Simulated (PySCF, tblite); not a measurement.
# C₃H₉P: metal-cation adducts, part 2 of 4

tblite 0.8.0 and PySCF 2.14.0. Atoms count from 0. Earlier steps stand in the parts before.

## Step 7: Vibrational analysis with GFN2-xTB

What the job is given:

```
{"job": {"kind": "ir", "xc": "GFN2-xTB", "basis": "xTB"}, "charge": 1, "multiplicity": 1}
C     -0.404906     1.528124     0.426302
P     -0.157546    -0.202842     0.969979
C      1.531247    -0.515601     0.334174
C     -1.154913    -1.092549    -0.282222
H     -0.175399     1.613002    -0.637299
H      0.251751     2.188069     0.992704
H     -1.439852     1.822656     0.598390
H      1.577660    -0.249681    -0.723503
H      1.778668    -1.570269     0.454037
H      2.251058     0.084407     0.890717
H     -0.856292    -0.770424    -1.281539
H     -0.995074    -2.166250    -0.184618
H     -2.212226    -0.874962    -0.131935
Cs    -0.732916    -0.891670     4.118963
```

The log of the run:

```text
mode    cm-1     km/mol
  1      66.2      2.41
  2      66.4      2.40
  3      89.0      0.32
  4     163.6      0.00
  5     205.9      0.11
  6     207.9      0.13
  7     256.5      0.33
  8     257.7      0.32
  9     327.3      1.73
 10     713.9      5.29
 11     759.3     19.98
 12     759.8     19.95
 13     786.2      0.00
 14     833.6      9.88
 15     834.0      9.91
 16     917.5     44.03
 17     917.7     44.33
 18     942.8    109.73
 19    1313.3     10.33
 20    1313.4     10.33
 21    1322.5      1.58
 22    1404.8      0.00
 23    1419.6      3.38
 24    1419.8      3.60
 25    1422.9     14.93
 26    1423.1     15.23
 27    1432.5      8.77
 28    2966.9      1.41
 29    2968.1      1.51
 30    2976.0      3.98
 31    2987.5      0.09
 32    2991.8      1.23
 33    2992.4      3.53
 34    2994.5     17.20
 35    2995.7      7.87
 36    2996.3      8.21
ZPE 289.774  H(298)-E 315.831  G(298)-E 200.111 kJ/mol  S 388.13 J/(mol K)
```

Which atoms move in the most intense modes:

```
cm⁻¹  km/mol                                 atoms
 759    20.0             C3 28 %, P1 27 %, C2 20 %
 760    19.9             C0 32 %, P1 27 %, C2 13 %
 918    44.0             H5 19 %, H6 19 %, C0 12 %
 918    44.3  H9 17 %, H12 16 %, H8 14 %, H11 11 %
 943   109.7   H7 15 %, H10 15 %, H4 15 %, P1 11 %
1423    14.9             H4 34 %, H6 15 %, H5 14 %
1423    15.2  H10 26 %, H7 25 %, H12 12 %, H9 12 %
2994    17.2                     H8 36 %, H11 36 %
```

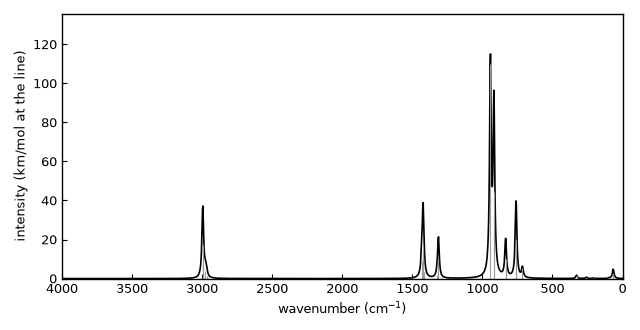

The infrared spectrum from these modes, unscaled. Lines are broadened to a width of 14 cm⁻¹ (Lorentzian).

## Step 8: Relaxing the molecule at PBE0-D3(BJ)/def2-SVP

This step treats C₃H₉CsP+, `CP(C)C.[Cs+]`.

The job, as its differences from that of step 7:

```diff
@@ -1,2 +1,2 @@
-{"job": {"kind": "ir", "xc": "GFN2-xTB", "basis": "xTB"}, "charge": 1, "multiplicity": 1}
+{"job": {"xc": "PBE0", "basis": "def2-SVP", "d3": "d3bj", "grid": 1, "kind": "geom"}, "charge": 1, "multiplicity": 1}
 C     -0.404906     1.528124     0.426302
```

The log of the run:

```text
step   0  E = -480.64849141  max force = 0.014643
step   1  E = -480.65384982  max force = 0.003277
step   2  E = -480.65389447  max force = 0.000291
step   3  E = -480.65389822  max force = 0.000134
optimisation converged
```

Run time: 66 s. Hardware: 1 thread of Arm Neoverse V1, shared host.

The steps of the relaxation:

| step | energy from step 0 (eV) | largest force component (eV/Å) |
| --- | --- | --- |
| 0 | 0.0000 | 0.7530 |
| 1 | -0.1458 | 0.1685 |
| 2 | -0.1470 | 0.0150 |
| 3 | -0.1471 | 0.0069 |

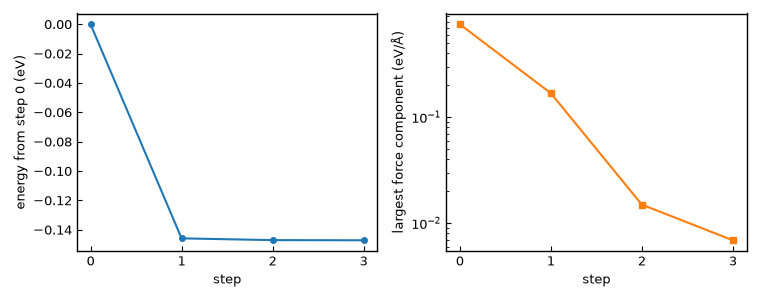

Energy and force, step by step.

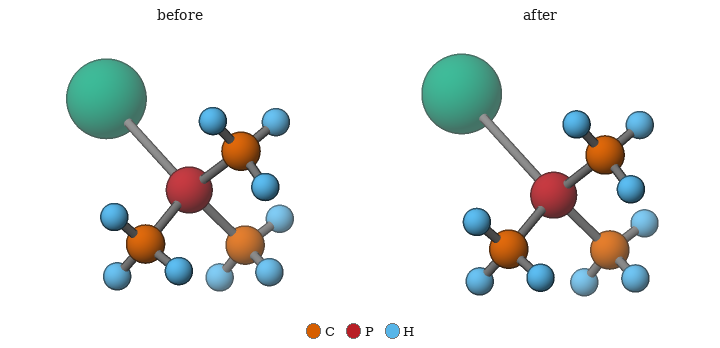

The geometry before (left) and after (right).

Close pairs (by a distance rule), those that changed most:

```csv
bond,before (Å),after (Å),change (Å)
P1–Cs13,3.274,3.639,+0.365
C0–H6,1.090,1.100,+0.011
C0–H5,1.090,1.100,+0.011
C2–H9,1.090,1.100,+0.010
C3–H12,1.090,1.100,+0.010
C3–H11,1.090,1.100,+0.010
C2–H8,1.090,1.100,+0.010
C0–H4,1.091,1.102,+0.010
```

The final coordinates are the input of the step that follows.

```
                         at the end point                value
  point group (found at 0.08 Å tolerance)                  C3v
rotational constants (GHz, main isotopes)  3.632, 0.550, 0.550
```

## Step 9: Single point (C₃H₉CsP+): wB97X-D3(BJ)/def2-TZVP

Geometry: PBE0-D3(BJ)/def2-SVP.

What the job is given:

```
{"job": {"kind": "sp", "xc": "wB97X", "basis": "def2-TZVP", "d3": "d3bj", "grid": 2}, "charge": 1, "multiplicity": 1}
C     -0.399161     1.551991     0.402758
P     -0.151747    -0.194011     0.928133
C      1.551467    -0.522322     0.313938
C     -1.167997    -1.096746    -0.311956
H     -0.178988     1.684468    -0.668390
H      0.259341     2.217098     0.981377
H     -1.440143     1.857051     0.587443
H      1.650124    -0.264560    -0.752482
H      1.800856    -1.586303     0.442462
H      2.279799     0.070883     0.887040
H     -0.902824    -0.801976    -1.339669
H     -1.014932    -2.181385    -0.207360
H     -2.235724    -0.885333    -0.150613
Cs    -0.792843    -0.955964     4.428137
```

The log of the run:

```text
coarse grid: 53064 points
cycle   1  E = -481.2744335074  dE = -3.000e+00  |g| = 3.051e-01  |ddm| = 2.944e+00
cycle   2  E = -481.2985137008  dE = -2.408e-02  |g| = 7.366e-02  |ddm| = 5.444e-01
cycle   3  E = -481.3000657051  dE = -1.552e-03  |g| = 2.662e-02  |ddm| = 1.026e-01
cycle   4  E = -481.3002984032  dE = -2.327e-04  |g| = 5.820e-03  |ddm| = 3.259e-02
cycle   5  E = -481.3003180377  dE = -1.963e-05  |g| = 2.577e-03  |ddm| = 1.229e-02
cycle   6  E = -481.3003210291  dE = -2.991e-06  |g| = 4.413e-04  |ddm| = 5.007e-03
final grid: 109312 points
cycle   7  E = -481.3003207401  dE = -2.031e-07  |g| = 2.213e-04  |ddm| = 2.123e-03
cycle   8  E = -481.3003207706  dE = -3.045e-08  |g| = 1.165e-04  |ddm| = 6.549e-04
cycle   9  E = -481.3003207766  dE = -6.034e-09  |g| = 4.266e-05  |ddm| = 1.855e-04
converged SCF energy = -481.3003207766
```

Run time: 30 s. Hardware: 1 thread of Arm Neoverse V1, shared host; peak memory 0.97 GiB.

## Step 10: Single point (Cs+): wB97X-D3(BJ)/def2-TZVP

Geometry: atom.

What the job is given:

```
{"job": {"kind": "sp", "xc": "wB97X", "basis": "def2-TZVP", "d3": "d3bj", "grid": 2}, "charge": 1, "multiplicity": 1}
Cs     0.000000     0.000000     0.000000
```

The log of the run:

```text
coarse grid: 8864 points
cycle   1  E = -20.0151572648  dE = -3.221e+00  |g| = 1.939e-01  |ddm| = 1.752e+00
cycle   2  E = -20.0203455839  dE = -5.188e-03  |g| = 9.600e-03  |ddm| = 3.089e-01
cycle   3  E = -20.0203618855  dE = -1.630e-05  |g| = 7.616e-04  |ddm| = 3.305e-02
cycle   4  E = -20.0203621460  dE = -2.605e-07  |g| = 1.088e-04  |ddm| = 3.102e-03
final grid: 15416 points
cycle   5  E = -20.0203699919  dE = -1.931e-09  |g| = 1.116e-05  |ddm| = 2.479e-04
converged SCF energy = -20.0203699919
```

It took 0.15 s on 1 thread of Arm Neoverse V1, shared host.

## Step 11: Geometry optimisation with GFN2-xTB

This step treats C3H9LiP+, `CP(C)C.[Li+]`.

What the job is given:

```
{"job": {"kind": "relax", "xc": "GFN2-xTB", "basis": "xTB"}, "charge": 1, "multiplicity": 1}
C     -0.382500     1.547900     0.361900
P     -0.182900    -0.169700     0.953900
C      1.547100    -0.510900     0.330000
C     -1.161100    -1.063100    -0.325100
H     -0.164700     1.657000    -0.693200
H      0.236200     2.232300     0.934500
H     -1.440500     1.873100     0.521500
H      1.637800    -0.255300    -0.740400
H      1.794200    -1.569900     0.477600
H      2.249400     0.095200     0.896400
H     -0.891300    -0.790900    -1.339200
H     -1.014800    -2.168600    -0.190300
H     -2.241000    -0.873200    -0.135700
Li    -0.539500    -0.797200     3.327600
```

The log of the run:

```text
step      E/eV     max force
  0    -365.39944    1.436
  1    -365.46548    0.583
  2    -365.47859    0.283
  3    -365.48412    0.285
  4    -365.48809    0.270
  5    -365.49319    0.286
  6    -365.49857    0.233
  7    -365.50151    0.122
  8    -365.50283    0.074
  9    -365.50359    0.078
 10    -365.50410    0.066
 11    -365.50433    0.031
 12    -365.50439    0.017
 13    -365.50443    0.017
 14    -365.50447    0.017
 15    -365.50450    0.017
 16    -365.50453    0.017
 17    -365.50457    0.020
 18    -365.50466    0.033
 19    -365.50480    0.042
 20    -365.50499    0.041
 21    -365.50514    0.032
 22    -365.50525    0.027
 23    -365.50536    0.030
 24    -365.50549    0.029
 25    -365.50562    0.029
 26    -365.50569    0.019
 27    -365.50573    0.016
 28    -365.50575    0.013
 29    -365.50577    0.009
```

Step by step:

```
step  energy from step 0 (eV)  largest force (eV/Å)
   0                   0.0000                1.4364
   1                  -0.0660                0.5827
   2                  -0.0791                0.2828
   3                  -0.0847                0.2850
   4                  -0.0886                0.2703
   5                  -0.0938                0.2855
   6                  -0.0991                0.2328
   7                  -0.1021                0.1216
   8                  -0.1034                0.0743
   9                  -0.1041                0.0784
  10                  -0.1047                0.0664
  11                  -0.1049                0.0308
  12                  -0.1049                0.0171
  13                  -0.1050                0.0169
  14                  -0.1050                0.0169
  15                  -0.1051                0.0169
  16                  -0.1051                0.0169
  17                  -0.1051                0.0199
  18                  -0.1052                0.0328
  19                  -0.1054                0.0425
  20                  -0.1055                0.0410
  21                  -0.1057                0.0320
  22                  -0.1058                0.0266
  23                  -0.1059                0.0297
  24                  -0.1060                0.0294
  25                  -0.1062                0.0292
  26                  -0.1062                0.0185
  27                  -0.1063                0.0158
  28                  -0.1063                0.0132
  29                  -0.1063                0.0093
```

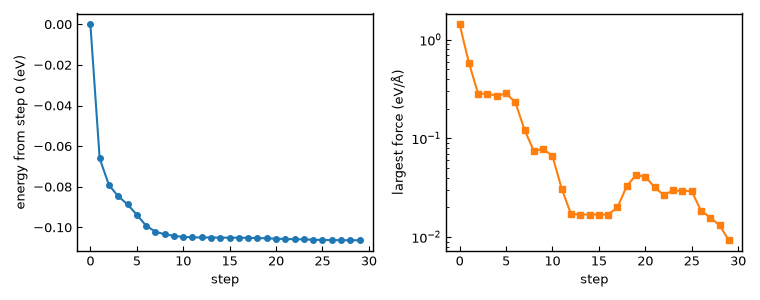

Energy and largest force along the relaxation.

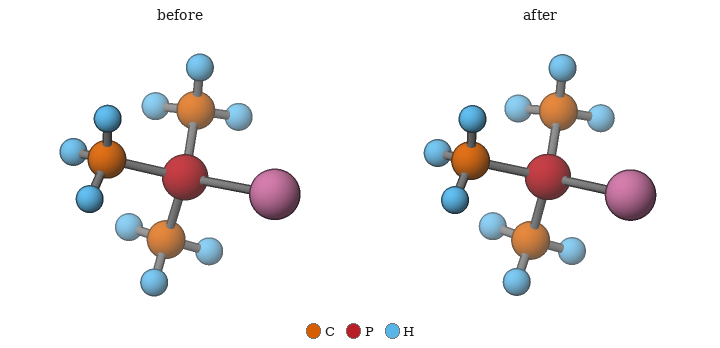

Before and after, at one scale.

Distances of close pairs at the start and the end, largest changes first:

| bond | before (Å) | after (Å) | change (Å) |
| --- | --- | --- | --- |
| P1–Li13 | 2.481 | 2.396 | -0.085 |
| P1–C2 | 1.870 | 1.828 | -0.043 |
| C3–H11 | 1.123 | 1.090 | -0.033 |
| C0–H6 | 1.118 | 1.090 | -0.028 |
| C3–H12 | 1.113 | 1.090 | -0.023 |
| P1–C3 | 1.841 | 1.828 | -0.014 |
| C2–H7 | 1.104 | 1.092 | -0.013 |
| C0–H4 | 1.083 | 1.092 | +0.009 |

The final coordinates are the input of the step that follows.

## Step 12: Vibrational analysis with GFN2-xTB

What the job is given:

```
{"job": {"kind": "ir", "xc": "GFN2-xTB", "basis": "xTB"}, "charge": 1, "multiplicity": 1}
C     -0.402847     1.547179     0.394461
P     -0.154618    -0.183524     0.927829
C      1.537914    -0.513764     0.321869
C     -1.157124    -1.089183    -0.303349
H     -0.169295     1.637706    -0.668022
H      0.249639     2.207503     0.965594
H     -1.439187     1.839028     0.563518
H      1.599520    -0.261995    -0.738589
H      1.778024    -1.568451     0.457609
H      2.255316     0.088695     0.879112
H     -0.862373    -0.781944    -1.308659
H     -0.996884    -2.161319    -0.191089
H     -2.214044    -0.870058    -0.153092
Li    -0.577784    -0.683322     3.232245
```

The log of the run:

```text
mode    cm-1     km/mol
  1      90.0     57.36
  2      90.3     57.31
  3     152.1      0.00
  4     198.4      0.19
  5     200.7      0.19
  6     250.2      0.66
  7     251.9      0.63
  8     295.6     30.57
  9     406.0     68.57
 10     717.0      0.73
 11     764.6     15.83
 12     765.0     15.88
 13     783.1      0.01
 14     830.2      8.52
 15     830.4      8.51
 16     915.4     45.12
 17     915.7     45.40
 18     943.9     82.17
 19    1313.8     12.72
 20    1314.1     12.84
 21    1322.6      1.25
 22    1397.5      0.01
 23    1413.5      4.70
 24    1413.7      4.13
 25    1415.5     16.23
 26    1415.9     17.30
 27    1426.4     11.36
 28    2968.9      2.12
 29    2969.8      2.10
 30    2976.4      0.45
 31    2989.2      0.44
 32    2991.9      3.12
 33    2993.7      2.76
 34    2994.4     12.81
 35    2996.5      1.86
 36    2997.9      3.04
ZPE 291.362  H(298)-E 316.239  G(298)-E 210.917 kJ/mol  S 353.25 J/(mol K)
```

The strongest bands and the atoms that carry them (share of the mass-weighted mode):

```csv
cm⁻¹,km/mol,atoms
90,57.4,"Li13 56 %, C2 13 %, P1 11 %"
90,57.3,"Li13 56 %, C0 14 %, P1 11 %"
296,30.6,"Li13 27 %, P1 15 %, C3 11 %, C2 11 %"
406,68.6,"Li13 64 %, P1 16 %"
915,45.1,"H5 19 %, H6 17 %, H11 12 %, C0 11 %"
916,45.4,"H9 19 %, H8 17 %, H12 12 %, C2 11 %"
944,82.2,"H7 15 %, H10 15 %, H4 15 %, P1 12 %"
1416,17.3,"H7 27 %, H10 25 %, H9 12 %, H12 11 %"
```

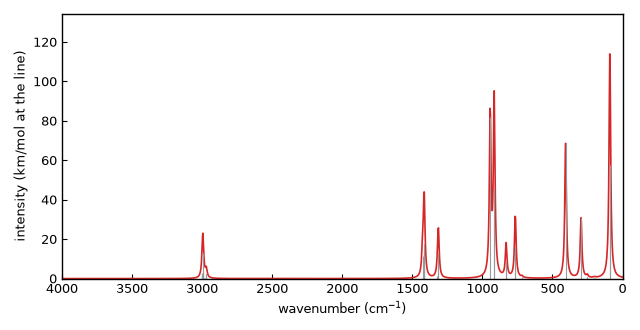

The infrared spectrum from these modes, unscaled. Lines are broadened to a width of 14 cm⁻¹ (Lorentzian).

## Step 13: Geometry optimisation at PBE0-D3(BJ)/def2-SVP

This step treats C₃H₉LiP+, `CP(C)C.[Li+]`.

The job, as its differences from that of step 12:

```diff
@@ -1,2 +1,2 @@
-{"job": {"kind": "ir", "xc": "GFN2-xTB", "basis": "xTB"}, "charge": 1, "multiplicity": 1}
+{"job": {"xc": "PBE0", "basis": "def2-SVP", "d3": "d3bj", "grid": 1, "kind": "geom"}, "charge": 1, "multiplicity": 1}
 C     -0.402847     1.547179     0.394461
```

The log of the run:

```text
step   0  E = -467.95442483  max force = 0.012194
step   1  E = -467.95597009  max force = 0.000949
step   2  E = -467.95601529  max force = 0.000298
step   3  E = -467.95601628  max force = 0.000129
optimisation converged
```

It took 24 s on 1 thread of Arm Neoverse V1, shared host.

The steps of the relaxation:

```csv
step,energy from step 0 (eV),largest force component (eV/Å)
0,0.0000,0.6270
1,-0.0420,0.0488
2,-0.0433,0.0153
3,-0.0433,0.0066
```

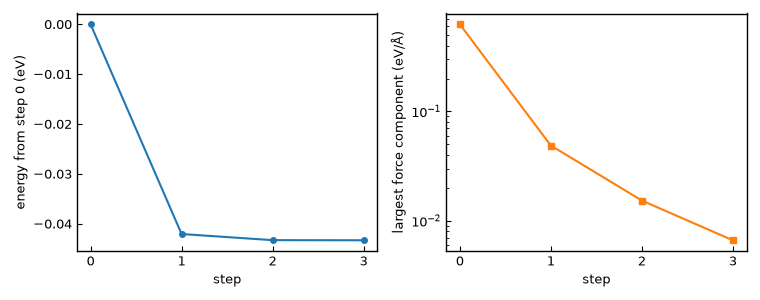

Energy and largest force along the relaxation.

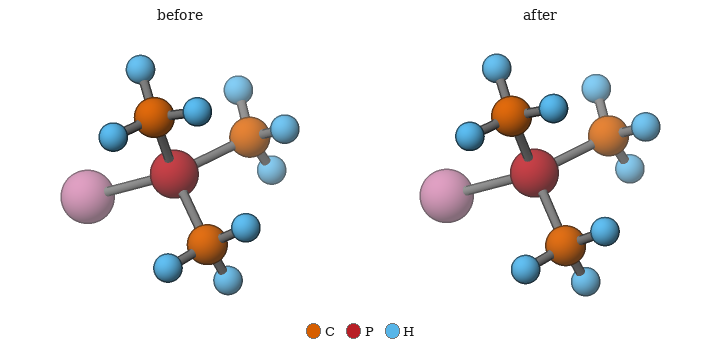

The geometry before (left) and after (right).

Distances of close pairs at the start and the end, largest changes first:

```csv
bond,before (Å),after (Å),change (Å)
P1–Li13,2.396,2.446,+0.050
C3–H12,1.090,1.100,+0.010
C0–H6,1.090,1.100,+0.010
C3–H11,1.090,1.100,+0.010
C0–H5,1.090,1.100,+0.010
C2–H9,1.090,1.100,+0.010
C2–H8,1.090,1.100,+0.010
C0–H4,1.092,1.101,+0.009
```

The next job starts from the end point, and lists it.

```
                         at the end point                value
  point group (found at 0.08 Å tolerance)                  C3v
rotational constants (GHz, main isotopes)  3.576, 3.574, 3.561
```

## Step 14: Single point (C3H9LiP+): wB97X-D3(BJ)/def2-TZVP

Geometry: PBE0-D3(BJ)/def2-SVP.

What the job is given:

```
{"job": {"kind": "sp", "xc": "wB97X", "basis": "def2-TZVP", "d3": "d3bj", "grid": 2}, "charge": 1, "multiplicity": 1}
C     -0.400462     1.573772     0.399732
P     -0.141333    -0.174679     0.873385
C      1.566978    -0.528692     0.321786
C     -1.183726    -1.105987    -0.307359
H     -0.182648     1.718709    -0.669665
H      0.259824     2.228840     0.986806
H     -1.442789     1.868260     0.591088
H      1.685002    -0.284142    -0.745112
H      1.800872    -1.593354     0.468433
H      2.284884     0.068710     0.902731
H     -0.931301    -0.830357    -1.342898
H     -1.027124    -2.187351    -0.181420
H     -2.246877    -0.885258    -0.132081
Li    -0.581697    -0.661329     3.229617
```

The log of the run:

```text
coarse grid: 11536 points
cycle   1  E = -468.5971771298  dE =  4.439e-01  |g| = 2.384e-01  |ddm| = 2.437e+00
cycle   2  E = -468.6155144127  dE = -1.834e-02  |g| = 1.003e-01  |ddm| = 3.291e-01
cycle   3  E = -468.6180367744  dE = -2.522e-03  |g| = 3.584e-02  |ddm| = 1.156e-01
cycle   4  E = -468.6184771755  dE = -4.404e-04  |g| = 4.583e-03  |ddm| = 4.999e-02
cycle   5  E = -468.6184972729  dE = -2.010e-05  |g| = 2.521e-03  |ddm| = 1.346e-02
cycle   6  E = -468.6185002010  dE = -2.928e-06  |g| = 4.537e-04  |ddm| = 4.239e-03
final grid: 104752 points
cycle   7  E = -468.6106368102  dE = -4.618e-05  |g| = 3.256e-03  |ddm| = 3.032e-02
cycle   8  E = -468.6106387118  dE = -1.902e-06  |g| = 2.171e-03  |ddm| = 4.120e-03
cycle   9  E = -468.6106397355  dE = -1.024e-06  |g| = 2.433e-04  |ddm| = 1.493e-03
cycle  10  E = -468.6106397815  dE = -4.600e-08  |g| = 6.965e-05  |ddm| = 6.031e-04
cycle  11  E = -468.6106397861  dE = -4.548e-09  |g| = 2.979e-05  |ddm| = 2.151e-04
converged SCF energy = -468.6106397861
```

Wall time 18 s (1 thread of Arm Neoverse V1, shared host); peak memory 0.92 GiB.

(Continued in part 3 of 4.)
